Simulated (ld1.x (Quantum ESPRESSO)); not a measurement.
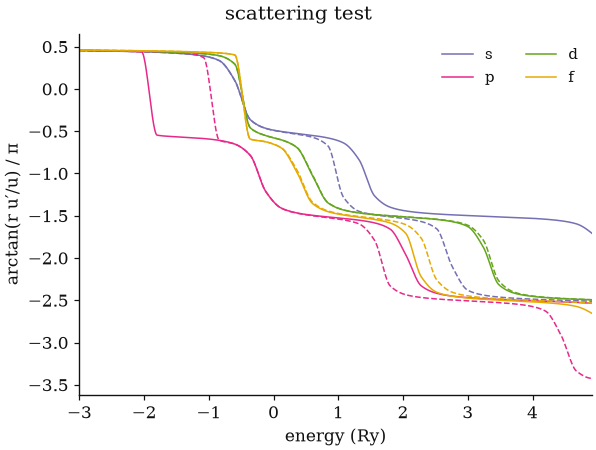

**Figure 1.** Unwrapped phase arctan(r u′/u) in units of π against energy, all-electron (solid) and pseudo (dashed); the pseudo phase is matched to the all-electron one at the reference energy. Here u = r R(r). A near-vertical step is a level narrower than the spacing of the points behind the curves.

- Range over which the phases agree within 0.05 rad: s: up to about 0.5 Ry; p: between about -1.0 and 1.0 Ry; d: up to about 3.0 Ry; f: up to about 0.3 Ry.
- Ghost states: Going away from the reference energies, the phases part by more than π/2 in: s at about 1.0 Ry (above its reference energy, pseudo phase lower); p at about 1.7 Ry (above its reference energy, pseudo phase lower); p at about -1.0 Ry (below its reference energy, pseudo phase higher, at the flagged ghost). Such a step is either a state that only one of the two atoms has or an ordinary level shifted in energy. The separate test gives: ghost states below the valence levels: s at -42.8 eV, p at -14.4 eV. The other bound ghosts lie below the range of the plot.

# La: pseudopotential generation (part 1 of 2)

- system: lanthanum (La, Z = 57), core [Xe], reference valence 4f0 5d1 6s1.5 6p0 (an ion of charge +0.5), valence charge 3.
- method: TM potential, LDA (PZ), scalar-relativistic, made with ld1.x (Quantum ESPRESSO) 7.5

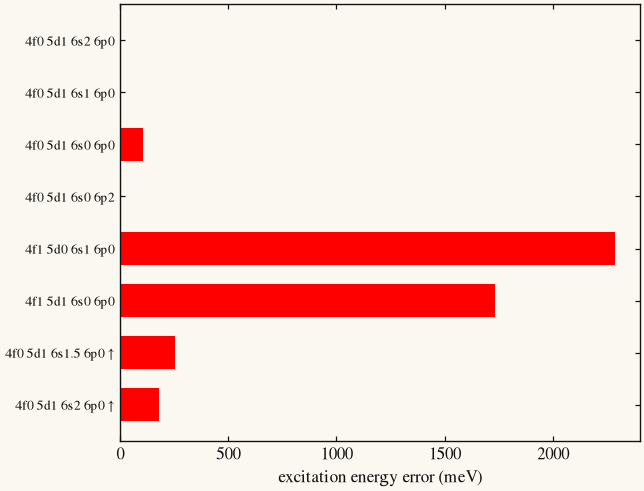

**Figure 2.** Errors, all-electron minus pseudo, of the energies of valence configurations relative to the unpolarised reference 4f0 5d1 6s1.5 6p0. An arrow marks spin-polarised runs filled by Hund’s rule. Not all tests gave a result: 1 of 9 tests not solved.

- Worst configuration: 4f1 5d0 6s1 6p0 (charge +1): the error is +2289 meV on an all-electron energy of +3.85 eV relative to the reference, or 59 %.
- Configurations within 10 meV and within 50 meV: 3 and 3 of 8. The potential isn't sound: its ghost test gives ghost states below the valence levels: s at -42.8 eV, p at -14.4 eV.

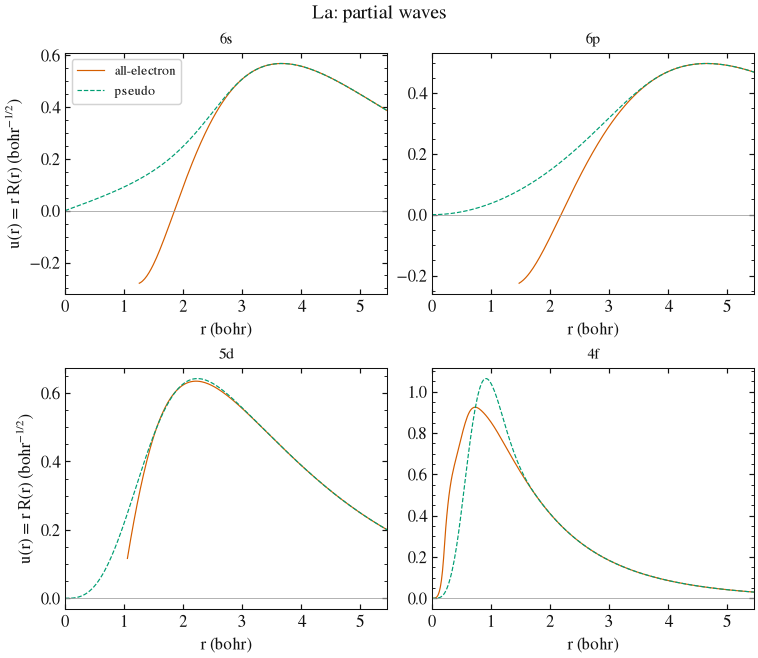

**Figure 3.** All-electron valence functions (solid) with their pseudo partners (dashed). The innermost oscillations of some all-electron curves aren't drawn. Reference configuration 4f0 5d1 6s1.5 6p0.

- Matching radii: 6s at 3.30 bohr; 6p at 4.20 bohr; 5d at 3.80 bohr; 4f at 1.95 bohr. The curves merge smoothly, so the plot gives these only roughly.
- Nodes of the pseudo-waves: 6s has no node; 6p has no node; 5d has no node; 4f has no node.

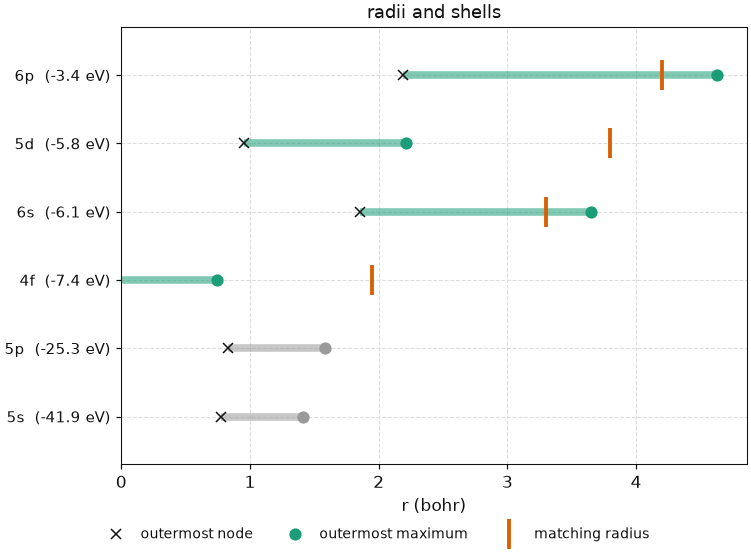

**Figure 4.** Outer shells of the all-electron reference atom: each bar runs from the outermost node (or the nucleus) to the outermost maximum of u(r); the tick is the radius chosen for the pseudo-wave. Shells without a tick have no pseudo-wave of their own. Levels, nodes and maxima are from ld1.x, scalar-relativistic.

- Radii against the shells: 4f: 1.95 bohr, outside the maximum; 6s: 3.30 bohr, between node and maximum; 5d: 3.80 bohr, outside the maximum; 6p: 4.20 bohr, between node and maximum.

These pictures come from the run below.

### Input
```
 &input
   title='La', zed=57., rel=1, dft='PZ', iswitch=3,
   config='[Xe] 4f0 5d1 6s1.5 6p0',
   nld=4, rlderiv=4.55, eminld=-3.0, emaxld=5.0, deld=0.02
 /
 &inputp
   pseudotype=2, tm=.true., lloc=-1, rcloc=2.45,
   nlcc=.false.,
   file_pseudopw='La.UPF', file_wfcaegen='ae.wfc', file_wfcncgen='nc.wfc', file_beta='beta', file_chi='chi'
 /
4
6S  1  0   1.50   0.00  3.30  3.30  0.0
6P  2  1   0.00   0.00  4.20  4.20  0.0
5D  3  2   1.00   0.00  3.80  3.80  0.0
4F  4  3   0.00   0.00  1.95  1.95  0.0
 &test
   configts(1)='4f0 5d1 6s1.5 6p0'
 /
```

### Input of the test run
```
 &input
   title='La', zed=57., rel=1, dft='PZ', iswitch=2,
   config='[Xe] 4f0 5d1 6s1.5 6p0'
 /
 &test
   file_pseudo='La.UPF', nconf=10,
   configts(1)='4f0 5d1 6s1.5 6p0',
   configts(2)='4f0 5d1 6s2 6p0',
   configts(3)='4f0 5d1 6s1 6p0',
   configts(4)='4f0 5d1 6s0 6p0',
   configts(5)='4f0 5d1 6s0 6p1',
   configts(6)='4f0 5d1 6s0 6p2',
   configts(7)='4f1 5d0 6s1 6p0',
   configts(8)='4f1 5d1 6s0 6p0',
   configts(9)='4f0 5d1 6s1.5 6p0', lsdts(9)=1,
   configts(10)='4f0 5d1 6s2 6p0', lsdts(10)=1
 /
```

Command:
```bash
ld1.x < La.in > La.out
```

### The program's output
```
     Program LD1 v.7.5
     --------------------------- All-electron run ----------------------------

     La
     scalar relativistic calculation

     atomic number is 57.00
     dft =PZ   lsd =0 sic =0 latt =0  beta=0.20 tr2=1.0E-14
     Exchange-correlation= PZ
                           (   1   1   0   0   0   0   0)
     mesh =1253 r(mesh) = 100.17801 a.u. xmin = -7.00 dx = 0.01250
     1 Ry =  13.60569312 eV, c = 137.03599908

     n l     nl                  e(Ry)          e(Ha)          e(eV)
     1 0     1S 1( 2.00)     -2845.5032     -1422.7516    -38715.0436
     2 0     2S 1( 2.00)      -453.2319      -226.6159     -6166.5339
     2 1     2P 1( 6.00)      -406.4405      -203.2202     -5529.9045
     3 0     3S 1( 2.00)       -97.0717       -48.5359     -1320.7282
     3 1     3P 1( 6.00)       -82.1287       -41.0643     -1117.4179
     4 0     4S 1( 2.00)       -19.7426        -9.8713      -268.6116
     4 1     4P 1( 6.00)       -14.8787        -7.4393      -202.4347
     3 2     3D 1(10.00)       -60.6017       -30.3008      -824.5280
     5 0     5S 1( 2.00)        -3.0781        -1.5391       -41.8800
     5 1     5P 1( 6.00)        -1.8580        -0.9290       -25.2797
     4 2     4D 1(10.00)        -7.8391        -3.9196      -106.6565
     4 3     4F 1( 0.00)        -0.5437        -0.2719        -7.3980
     5 2     5D 1( 1.00)        -0.4294        -0.2147        -5.8425
     6 0     6S 1( 1.50)        -0.4513        -0.2257        -6.1405
     6 1     6P 1( 0.00)        -0.2506        -0.1253        -3.4094

     final scf error:  8.0E-15 reached in  28 iterations

     Etot =  -16973.564855 Ry,   -8486.782428 Ha, -230937.114626 eV

     Ekin =   17950.423788 Ry,    8975.211894 Ha,  244227.957483 eV
     Encl =  -41078.222199 Ry,  -20539.111100 Ha, -558897.685281 eV
     Eh   =    6547.373055 Ry,    3273.686527 Ha,   89081.548546 eV
     Exc  =    -393.139499 Ry,    -196.569749 Ha,   -5348.935374 eV

     normalization and overlap integrals

     s(1S/1S) =  1.000000  <r> =   0.0251  <r2> =    0.0009  r(max) =   0.0161
     s(2S/2S) =  1.000000  <r> =   0.1075  <r2> =    0.0136  r(max) =   0.0914
     s(2P/2P) =  1.000000  <r> =   0.0943  <r2> =    0.0108  r(max) =   0.0729
     s(3S/3S) =  1.000000  <r> =   0.2856  <r2> =    0.0932  r(max) =   0.2610
     s(3P/3P) =  1.000000  <r> =   0.2835  <r2> =    0.0932  r(max) =   0.2546
     s(4S/4S) =  1.000000  <r> =   0.6545  <r2> =    0.4835  r(max) =   0.6108
     s(4P/4P) =  1.000000  <r> =   0.6936  <r2> =    0.5470  r(max) =   0.6341
     s(3D/3D) =  1.000000  <r> =   0.2601  <r2> =    0.0798  r(max) =   0.2111
     s(5S/5S) =  1.000000  <r> =   1.5534  <r2> =    2.7120  r(max) =   1.4112
     s(5P/5P) =  1.000000  <r> =   1.8020  <r2> =    3.6810  r(max) =   1.5792
     s(4D/4D) =  1.000000  <r> =   0.7681  <r2> =    0.6844  r(max) =   0.6750
     s(4F/4F) =  1.000000  <r> =   1.1712  <r2> =    1.8318  r(max) =   0.7460
     s(5D/5D) =  1.000000  <r> =   2.8767  <r2> =    9.8055  r(max) =   2.2132
     s(6S/6S) =  1.000000  <r> =   4.1752  <r2> =   19.5893  r(max) =   3.6490
     s(6P/6P) =  1.000000  <r> =   5.3283  <r2> =   31.9901  r(max) =   4.6272

     ------------------------ End of All-electron run ------------------------

     --------------------- Generating NC pseudopotential ---------------------

      Generating local potential from pseudized AE potential:
      Matching radius rcloc =   2.4500

      Local pseudo, rcloc= 2.477 Estimated cut-off energy=     3.98 Ry

      Wfc   6S  rcut= 3.261  Using Troullier-Martins method

      Wfc   6P  rcut= 4.187  Using Troullier-Martins method

      Wfc   5D  rcut= 3.788  Using Troullier-Martins method

      Wfc   4F  rcut= 1.929  Using Troullier-Martins method

     ------------------- End of pseudopotential generation -------------------

     --------------------------- All-electron run ----------------------------

     La
     scalar relativistic calculation

     atomic number is 57.00
     dft =PZ   lsd =0 sic =0 latt =0  beta=0.20 tr2=1.0E-14
     Exchange-correlation= PZ
                           (   1   1   0   0   0   0   0)
     mesh =1253 r(mesh) = 100.17801 a.u. xmin = -7.00 dx = 0.01250
     1 Ry =  13.60569312 eV, c = 137.03599908

     n l     nl                  e(Ry)          e(Ha)          e(eV)
     1 0     1S 1( 2.00)     -2845.5032     -1422.7516    -38715.0436
     2 0     2S 1( 2.00)      -453.2319      -226.6159     -6166.5339
     2 1     2P 1( 6.00)      -406.4405      -203.2202     -5529.9045
     3 0     3S 1( 2.00)       -97.0717       -48.5359     -1320.7282
     3 1     3P 1( 6.00)       -82.1287       -41.0643     -1117.4179
     4 0     4S 1( 2.00)       -19.7426        -9.8713      -268.6116
     4 1     4P 1( 6.00)       -14.8787        -7.4393      -202.4347
     3 2     3D 1(10.00)       -60.6017       -30.3008      -824.5280
     5 0     5S 1( 2.00)        -3.0781        -1.5391       -41.8800
     5 1     5P 1( 6.00)        -1.8580        -0.9290       -25.2797
     4 2     4D 1(10.00)        -7.8391        -3.9196      -106.6565
     4 3     4F 1( 0.00)        -0.5437        -0.2719        -7.3980
     5 2     5D 1( 1.00)        -0.4294        -0.2147        -5.8425
     6 0     6S 1( 1.50)        -0.4513        -0.2257        -6.1405
     6 1     6P 1( 0.00)        -0.2506        -0.1253        -3.4094

     final scf error:  8.0E-15 reached in  28 iterations

     Etot =  -16973.564855 Ry,   -8486.782428 Ha, -230937.114626 eV

     Ekin =   17950.423788 Ry,    8975.211894 Ha,  244227.957483 eV
     Encl =  -41078.222199 Ry,  -20539.111100 Ha, -558897.685281 eV
     Eh   =    6547.373055 Ry,    3273.686527 Ha,   89081.548546 eV
     Exc  =    -393.139499 Ry,    -196.569749 Ha,   -5348.935374 eV

     normalization and overlap integrals

     s(1S/1S) =  1.000000  <r> =   0.0251  <r2> =    0.0009  r(max) =   0.0161
     s(2S/2S) =  1.000000  <r> =   0.1075  <r2> =    0.0136  r(max) =   0.0914
     s(2P/2P) =  1.000000  <r> =   0.0943  <r2> =    0.0108  r(max) =   0.0729
     s(3S/3S) =  1.000000  <r> =   0.2856  <r2> =    0.0932  r(max) =   0.2610
     s(3P/3P) =  1.000000  <r> =   0.2835  <r2> =    0.0932  r(max) =   0.2546
     s(4S/4S) =  1.000000  <r> =   0.6545  <r2> =    0.4835  r(max) =   0.6108
     s(4P/4P) =  1.000000  <r> =   0.6936  <r2> =    0.5470  r(max) =   0.6341
     s(3D/3D) =  1.000000  <r> =   0.2601  <r2> =    0.0798  r(max) =   0.2111
     s(5S/5S) =  1.000000  <r> =   1.5534  <r2> =    2.7120  r(max) =   1.4112
     s(5P/5P) =  1.000000  <r> =   1.8020  <r2> =    3.6810  r(max) =   1.5792
     s(4D/4D) =  1.000000  <r> =   0.7681  <r2> =    0.6844  r(max) =   0.6750
     s(4F/4F) =  1.000000  <r> =   1.1712  <r2> =    1.8318  r(max) =   0.7460
     s(5D/5D) =  1.000000  <r> =   2.8767  <r2> =    9.8055  r(max) =   2.2132
     s(6S/6S) =  1.000000  <r> =   4.1752  <r2> =   19.5893  r(max) =   3.6490
     s(6P/6P) =  1.000000  <r> =   5.3283  <r2> =   31.9901  r(max) =   4.6272

     ------------------------ End of All-electron run ------------------------

     Computing logarithmic derivative in   4.54132
     Computing logarithmic derivative in   4.54132
     Computing the partial wave expansion
     R is outside the sphere for l=    0 j= 0.00
     R is outside the sphere for l=    1 j= 0.00
     R is outside the sphere for l=    2 j= 0.00
     R is outside the sphere for l=    3 j= 0.00

     ---------------------- Testing the pseudopotential ----------------------

     La
     scalar relativistic calculation

     atomic number is 57.00   valence charge is  3.00
     dft =PZ   lsd =0 sic =0 latt =0  beta=0.20 tr2=1.0E-14
     mesh =1253 r(mesh) = 100.17801 xmin = -7.00 dx = 0.01250

     n l     nl             e AE (Ry)        e PS (Ry)    De AE-PS (Ry)
     4 3     4F   1( 0.00)       -0.54374       -0.54374       -0.00000
     3 2     5D   1( 1.00)       -0.42942       -0.42942        0.00000
     1 0     6S   1( 1.50)       -0.45132       -0.45132        0.00000
     2 1     6P   1( 0.00)       -0.25059       -0.25059       -0.00000

     eps = 3.0E-17  iter =  4

     Etot =  -16973.564855 Ry,   -8486.782428 Ha, -230937.114626 eV
     Etotps =    -2.418955 Ry,      -1.209478 Ha,     -32.911560 eV

     Ekin =       1.739065 Ry,       0.869532 Ha,      23.661179 eV
     Encl =      -5.496700 Ry,      -2.748350 Ha,     -74.786420 eV
     Ehrt =       1.530345 Ry,       0.765173 Ha,      20.821408 eV
     Ecxc =      -0.725832 Ry,      -0.362916 Ha,      -9.875445 eV
     Epseu=       0.534167 Ry,       0.267084 Ha,       7.267717 eV

     ---------------------- End of pseudopotential test ----------------------
```

### Output of the test run (extracts)
```
     ---------------------- Testing the pseudopotential ----------------------

     La
     scalar relativistic calculation

     atomic number is 57.00   valence charge is  3.00
     dft =PZ   lsd =0 sic =0 latt =0  beta=0.20 tr2=1.0E-14
     mesh =1253 r(mesh) = 100.17801 xmin = -7.00 dx = 0.01250

     n l     nl             e AE (Ry)        e PS (Ry)    De AE-PS (Ry)
     4 3     4F   1( 0.00)       -0.54374       -0.54374       -0.00000
     3 2     5D   1( 1.00)       -0.42942       -0.42942        0.00000
     1 0     6S   1( 1.50)       -0.45132       -0.45132        0.00000
     2 1     6P   1( 0.00)       -0.25059       -0.25059       -0.00000

     eps = 2.4E-16  iter =  4

     Etot =  -16973.564855 Ry,   -8486.782428 Ha, -230937.114624 eV
     Etotps =    -2.418955 Ry,      -1.209477 Ha,     -32.911559 eV

     Ekin =       1.739065 Ry,       0.869532 Ha,      23.661180 eV
     Encl =      -5.496700 Ry,      -2.748350 Ha,     -74.786420 eV
     Ehrt =       1.530345 Ry,       0.765173 Ha,      20.821408 eV
     Ecxc =      -0.725832 Ry,      -0.362916 Ha,      -9.875444 eV
     Epseu=       0.534167 Ry,       0.267084 Ha,       7.267717 eV

     ---------------------- End of pseudopotential test ----------------------

     ---------------------- Testing the pseudopotential ----------------------

     La
     scalar relativistic calculation

     atomic number is 57.00   valence charge is  3.00
     dft =PZ   lsd =0 sic =0 latt =0  beta=0.20 tr2=1.0E-14
     mesh =1253 r(mesh) = 100.17801 xmin = -7.00 dx = 0.01250

     n l     nl             e AE (Ry)        e PS (Ry)    De AE-PS (Ry)
     4 3     4F   1( 0.00)       -0.33673       -0.33809        0.00136
     3 2     5D   1( 1.00)       -0.23578       -0.23603        0.00026
     1 0     6S   1( 2.00)       -0.28060       -0.28153        0.00093
     2 1     6P   1( 0.00)       -0.10394       -0.10427        0.00033

     eps = 4.3E-15  iter =  7

     Etot =  -16973.747311 Ry,   -8486.873655 Ha, -230939.597059 eV
     Etotps =    -2.601705 Ry,      -1.300852 Ha,     -35.397997 eV
     dEtot_ae =      -0.182456 Ry
     dEtot_ps =      -0.182750 Ry,   Delta E=       0.000294 Ry

     Ekin =       1.711905 Ry,       0.855953 Ha,      23.291654 eV
     Encl =      -6.112959 Ry,      -3.056480 Ha,     -83.171045 eV
     Ehrt =       2.062363 Ry,       1.031182 Ha,      28.059884 eV
     Ecxc =      -0.865745 Ry,      -0.432873 Ha,     -11.779064 eV
     Epseu=       0.602731 Ry,       0.301366 Ha,       8.200574 eV

     ---------------------- End of pseudopotential test ----------------------

     ---------------------- Testing the pseudopotential ----------------------

     La
     scalar relativistic calculation

     atomic number is 57.00   valence charge is  3.00
     dft =PZ   lsd =0 sic =0 latt =0  beta=0.20 tr2=1.0E-14
     mesh =1253 r(mesh) = 100.17801 xmin = -7.00 dx = 0.01250

     n l     nl             e AE (Ry)        e PS (Ry)    De AE-PS (Ry)
     4 3     4F   1( 0.00)       -0.77042       -0.76846       -0.00195
     3 2     5D   1( 1.00)       -0.63874       -0.63729       -0.00145
     1 0     6S   1( 1.00)       -0.63234       -0.63020       -0.00214
     2 1     6P   1( 0.00)       -0.40842       -0.40705       -0.00137

     eps = 5.0E-16  iter =  8

     Etot =  -16973.294344 Ry,   -8486.647172 Ha, -230933.434125 eV
     Etotps =    -2.148869 Ry,      -1.074435 Ha,     -29.236856 eV
     dEtot_ae =       0.270512 Ry
     dEtot_ps =       0.270086 Ry,   Delta E=       0.000426 Ry

     Ekin =       1.751717 Ry,       0.875859 Ha,      23.833329 eV
     Encl =      -4.807383 Ry,      -2.403692 Ha,     -65.407783 eV
     Ehrt =       1.055945 Ry,       0.527972 Ha,      14.366863 eV
     Ecxc =      -0.581787 Ry,      -0.290893 Ha,      -7.915610 eV
     Epseu=       0.432638 Ry,       0.216319 Ha,       5.886345 eV

     ---------------------- End of pseudopotential test ----------------------

     ---------------------- Testing the pseudopotential ----------------------

     La
     scalar relativistic calculation

     atomic number is 57.00   valence charge is  3.00
     dft =PZ   lsd =0 sic =0 latt =0  beta=0.20 tr2=1.0E-14
     mesh =1253 r(mesh) = 100.17801 xmin = -7.00 dx = 0.01250

     n l     nl             e AE (Ry)        e PS (Ry)    De AE-PS (Ry)
     4 3     4F   1( 0.00)       -1.27271       -1.26726       -0.00544  !
     3 2     5D   1( 1.00)       -1.09270       -1.08040       -0.01230  !
     1 0     6S   1( 0.00)       -1.00601       -0.98872       -0.01729  !
     2 1     6P   1( 0.00)       -0.73148       -0.87024        0.13876  !

     eps = 7.1E-15  iter =  6

     Etot =  -16972.474675 Ry,   -8486.237338 Ha, -230922.281969 eV
     Etotps =    -1.336583 Ry,      -0.668291 Ha,     -18.185136 eV
     dEtot_ae =       1.090180 Ry
     dEtot_ps =       1.082372 Ry,   Delta E=       0.007808 Ry

     Ekin =       1.760607 Ry,       0.880304 Ha,      23.954284 eV
     Encl =      -3.239891 Ry,      -1.619945 Ha,     -44.080956 eV
     Ehrt =       0.348777 Ry,       0.174388 Ha,       4.745348 eV
     Ecxc =      -0.308389 Ry,      -0.154195 Ha,      -4.195850 eV
     Epseu=       0.102313 Ry,       0.051156 Ha,       1.392038 eV

     ---------------------- End of pseudopotential test ----------------------
```

(Continued in part 2.) Outcome of the run: generated, with a ghost state.

Run time: the run behind this took 4.4 s (wall time) on one thread (processor not recorded).
